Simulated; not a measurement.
## Single-point calculation of Pt$_{3}$F

- system: Pt$_{3}$F (Fm-3m, 4 atoms in the cell)
- method: DFT PBE, scalar-relativistic, plane waves, PAW, no spin polarisation

The structure was made by swapping elements on the sites of another compound; it need not be a known phase. It belongs to a series of runs on one base structure; here: anti-BiF3 (D0_3) type (Fm-3m, No. 225). Figures and captions count atoms from 1; the log counts them from 0 in places.

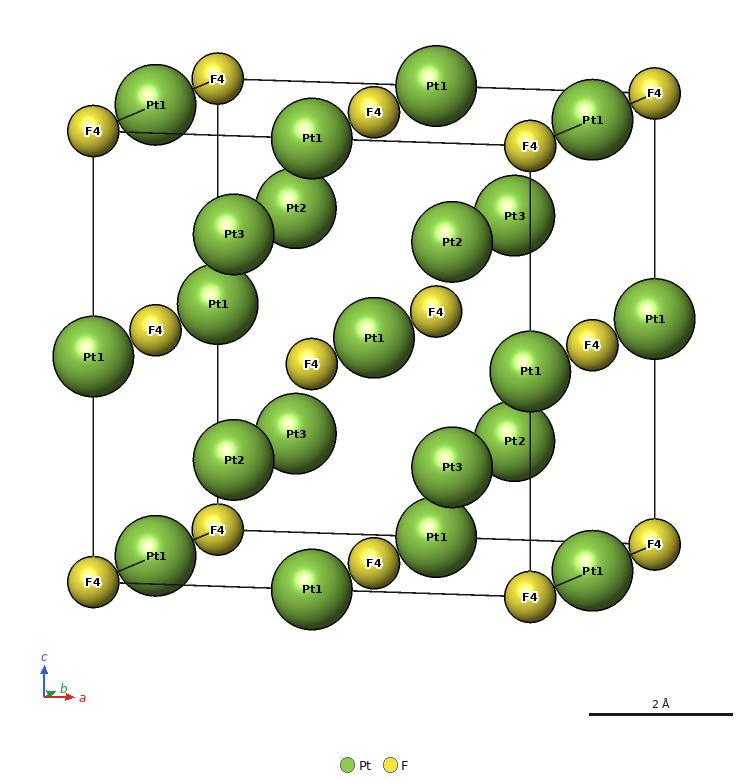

The structure (ball-and-stick view of the cell 4 times as large as that of the calculation, set on its symmetry axes, seen slightly off an axis; atoms are numbered from 1 in the order of the input).

**Input file**
```yaml
crystal:
  lattice:
    - [0.0, 3.1789068718, 3.1789068718]
    - [3.1789068718, 0.0, 3.1789068718]
    - [3.1789068718, 3.1789068718, 0.0]
  atoms:
    - { symbol: Pt, position: [0.5, 0.5, 0.5] }
    - { symbol: Pt, position: [0.25, 0.25, 0.25] }
    - { symbol: Pt, position: [0.75, 0.75, 0.75] }
    - { symbol: F, position: [0.0, 0.0, 0.0] }
basis:
  ecutwfc: 420
kpoints:
  mp_grid: { grid: [6, 6, 6] }
hamiltonian:
  xc: pbe
scf:
  occupations: { method: gaussian, width: 0.1 }
  lower_state_search: "off"
output:
  forces: true
  stress: true
  eigenvalues: true
```

Hardware: 1 thread of Intel Xeon @ 2.50GHz (Skylake/Cascade Lake), 32 GiB of memory available, shared host.

Launch command:
```bash
dft run input.yaml --threads 1 --pin off --max-ram 2560MiB --backend cpu --events-out ev --progress --plain --runs-dir out
```

**Output**
```
Engine: dft, x86_64-unknown-linux-gnu
Pseudopotentials: kind: paw
Pseudopotential: Pt, paw, valence charge 18, recommended cutoff 420 eV (normal), Pt.paw
Pseudopotential: F, paw, valence charge 7, recommended cutoff 420 eV (normal), F.paw
Functional definition: PBE
  parameter kappa = 0.804
  parameter beta = 0.06672455060314922
  exchange = pbe_x(kappa = kappa, mu = beta*pi^2/3)
  correlation = pbe_c(beta = beta)
Crystal: 4 atoms, lattice volume = 64.249 Å³
Basis set: ecut = 420 eV, 1243 PW (Γ), exchange–correlation on 64×64×64 points (8 copies of the dense FFT grid, shifted against one another)
Bands: 37, of which v1, the nominal top of the filled ones, is band 31 counted from 1 (30 counted from 0)
Symmetry: 48 space group operations
Space group: Fm-3m (ITA 225), of the structure as read, at distance tolerance 4.0e-5 Å
k-points: 16 of 216
Non-local potential: Pt, projectors of the file, l = 0: 3, l = 1: 2, l = 2: 2, l = 3: 1
Non-local potential: F, projectors of the file, l = 0: 2, l = 1: 2, l = 2: 1
PAW form: soft (Blöchl's): semilocal exchange-correlation on the pseudo side does not see the compensation charge
PAW one-centre angular grid: Pt, 590 points (default); XC on 64 Gauss nodes
PAW one-centre angular grid: F, 110 points (default); XC on 64 Gauss nodes
Initial density: superposition of atomic densities (neutral atoms: chi_scale 0, normalization atom), corrected by the library's trained network
Initial wavefunctions: pseudopotential atomic-orbital guess
Functional: x = pbe(κ = 0.804, μ = 0.2195149727645171), c = pbe(β = 0.06672455060314922)
SCF iter   1: F=—  HF=-38373.851288 eV  |F-HF|=—  |Δ(HF+E_count)|=         —  Δρ=6.09e-3  dr2=2.96e-2  ethr=1.77e-3  ⟨swp⟩=5.9  Hψ=2075  notcnv=0  defer=2
preconditioner: auto → Kerker (q_TF=auto, 2.705 Å⁻¹)  [metal: Δε(μ)=0.066 eV  Ē_g=8.516 eV  σ=0.100 eV  W_gap=0.35  n_scr=14 (ndim 8)  ℏωp=28.2 eV  f_vac=0.000  D(μ)=6.82/eV (n_scr^D=88)]
SCF iter   2: F=—  HF=-38373.850973 eV  |F-HF|=—  |Δ(HF+E_count)|=   3.15e-4  Δρ=3.18e-3  dr2=8.69e-3  ethr=4.86e-5  ⟨swp⟩=1.9  Hψ=815  notcnv=0  defer=2
SCF iter   3: F=—  HF=-38373.850199 eV  |F-HF|=—  |Δ(HF+E_count)|=   7.74e-4  Δρ=4.32e-4  dr2=1.07e-4  ethr=1.43e-5  ⟨swp⟩=1.1  Hψ=576  notcnv=0  defer=2
SCF iter   4: F=—  HF=-38373.850191 eV  |F-HF|=—  |Δ(HF+E_count)|=   7.86e-6  Δρ=1.02e-4  dr2=8.75e-6  ethr=1.76e-7  ⟨swp⟩=2.1  Hψ=891  notcnv=0  defer=2
SCF iter   5: F=—  HF=-38373.850184 eV  |F-HF|=—  |Δ(HF+E_count)|=   6.64e-6  Δρ=3.29e-5  dr2=4.82e-7  ethr=1.43e-8  ⟨swp⟩=1.6  Hψ=649  notcnv=0  defer=2
SCF iter   6: F=—  HF=-38373.850184 eV  |F-HF|=—  |Δ(HF+E_count)|=   6.37e-9  Δρ=1.26e-5  dr2=1.52e-7  ethr=1.64e-10  ⟨swp⟩=7.4  Hψ=2260  notcnv=0
SCF iter   7: F=-38373.850184 eV  HF=-38373.850184 eV  |F-HF|=9.13e-9  |Δ(HF+E_count)|=   7.91e-9  Δρ=3.19e-6  dr2=1.38e-8  ethr=1.64e-10  ⟨swp⟩=4.0  Hψ=1712  notcnv=0
SCF 1 converged in 7 iterations: F = -38373.850184 eV  dr2 = 1.38e-8
  greatest PAW one-centre occupation: 1.000 electrons in one spin orbital (limit 2), on the Pt atom at site 0 (counted from 0), in its partial waves of l = 0
SCF converged after 7 iterations
Free energy (F): -38373.850184 eV
Harris-Foulkes:  -38373.850184 eV  (|F-HF|=9.13e-9)
Internal energy: -38373.815262 eV  (E = F + TS)
E sigma→0 (E₀):  -38373.832723 eV
Entropy (-TS):   -0.034922 eV (-8.730 meV/atom)
Fermi energy:    15.668055 eV
--- Per-component energies (eV) ---
  E_band       = -708.317676
  E_kinetic    = 2105.948318
  E_local      = -5820.330788  (includes V_loc(G=0)·N_el)
  E_nonlocal   = 675.607046
  E_hartree    = 2131.107711
  E_xc         = -857.987041
  E_vxc        = -1000.987012  (∫ρ·V_xc dr)
  E_paw        = -28561.759093  (= ΣΔE_a)
  E_vpaw       = -930.769567  (= ΣTr[D̂ρ^β])
  E_aug_tail   = 0.002568  (compensation charges beyond the density's cutoff)
  E_ewald      = -8046.403984
  E_smearing   = -0.034922  (= −TS)
  E_closure    = 0.000000  (closes the sum)
  Σ components = -38373.850184   (vs F -38373.850184, Δ=0.00e0)
--- Forces (eV/Å), atoms counted from 1 ---
  atom   1  Pt     0.00000000     0.00000000     0.00000000
  atom   2  Pt    -0.00000000     0.00000000     0.00000000
  atom   3  Pt    -0.00000000     0.00000000     0.00000000
  atom   4  F     -0.00000000     0.00000000     0.00000000
  max |Σ_I F_I| component: 2.78e-17 eV/Å
--- Stress (GPa, compression-positive) ---
      -13.567375       0.000000      -0.000000
        0.000000     -13.567375       0.000000
       -0.000000       0.000000     -13.567375
  P = ⅓ Tr σ = -13.5674 GPa (-135.674 kbar)
--- Band table (eV; the first three rows and the last of 16) ---
  k-point 0: bands = ["-82.5671", "-81.9932", "-81.9899", "-36.7653", "-36.7653", "-36.7653", "-36.2249", "-36.2249", "-36.2249", "-36.1654", "-36.1654", "-36.1654", "-6.1935", "8.9586", "10.9183", "10.9183", "10.9183", "11.1859", "11.1859", "12.1069", "12.1069", "12.1069", "14.1146", "14.1146", "14.1146", "14.9714", "14.9714", "15.2361", "15.2361", "15.2361", "15.4650", "15.4650", "21.5394", "23.7277", "23.7277", "23.7277", "24.9408"]
  k-point 1: bands = ["-82.5670", "-81.9931", "-81.9902", "-36.7670", "-36.7670", "-36.7647", "-36.2207", "-36.2207", "-36.2164", "-36.1749", "-36.1679", "-36.1679", "-6.1870", "9.0238", "10.7855", "10.7855", "11.3284", "11.5632", "11.5632", "12.0840", "12.0840", "12.0974", "13.6509", "13.9678", "13.9678", "14.8219", "14.8219", "15.0728", "15.0728", "15.2375", "15.6440", "15.6440", "20.1336", "22.7874", "23.1784", "23.1784", "25.1544"]
  k-point 2: bands = ["-82.5668", "-81.9926", "-81.9908", "-36.7705", "-36.7705", "-36.7626", "-36.2108", "-36.2108", "-36.2003", "-36.1940", "-36.1743", "-36.1743", "-6.1743", "9.3123", "10.7947", "10.7947", "11.5995", "11.7361", "11.7361", "12.4331", "12.5158", "12.5158", "13.4727", "13.7022", "13.7022", "14.2570", "14.2570", "14.6668", "14.9605", "14.9605", "15.8441", "15.8441", "17.8163", "22.5516", "22.5516", "22.7789", "25.7228"]
  k-point 15: bands = ["-82.5666", "-81.9921", "-81.9915", "-36.7806", "-36.7724", "-36.7564", "-36.2318", "-36.1967", "-36.1915", "-36.1837", "-36.1787", "-36.1767", "-6.1630", "10.1306", "10.4409", "11.0720", "11.3660", "11.7983", "11.9144", "11.9899", "12.3241", "12.8661", "13.3523", "13.6594", "13.8938", "14.2437", "14.3169", "14.4212", "15.2273", "15.4728", "16.0067", "17.0742", "17.3515", "18.2296", "18.6725", "23.3777", "27.1966"]
```

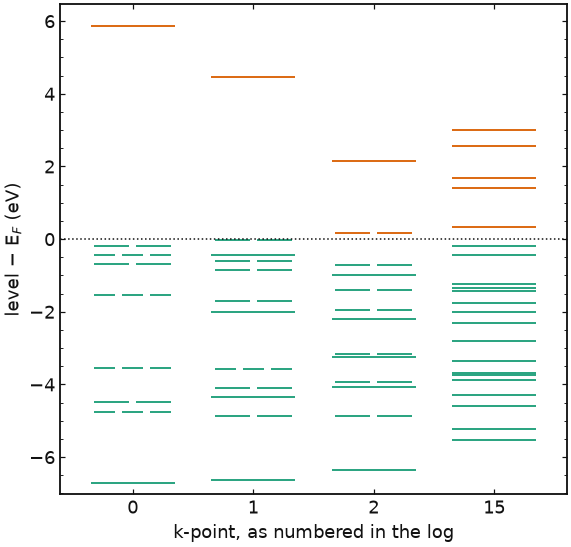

Kohn–Sham levels near the Fermi level (dotted) at the few k-points that the log prints; levels within 0.02 eV of each other stand side by side. The system is metallic on the full mesh.

**Key numbers**

| quantity | value |
| --- | --- |
| outcome | converged |
| space group (tolerance 0.01 Å) | Fm-3m (225) |
| electrons treated | 61 |
| free energy | −38373.8502 eV |
| Fermi energy | 15.668 eV |
| gap on the k-point mesh | none (metallic) |
| pressure | −13.57 GPa |
| largest force (length of the vector) | under 0.001 eV/Å |
| wall time | 1.9 s |
| peak memory | 0.39 GiB |

**Remarks**

Spin–orbit coupling is left out, which matters for Pt. The cell holds an odd number of electrons but the run has no spin polarisation, so it comes out as a metal. The cell is under a tension of 13.6 GPa at this level, so it is not at its equilibrium volume.
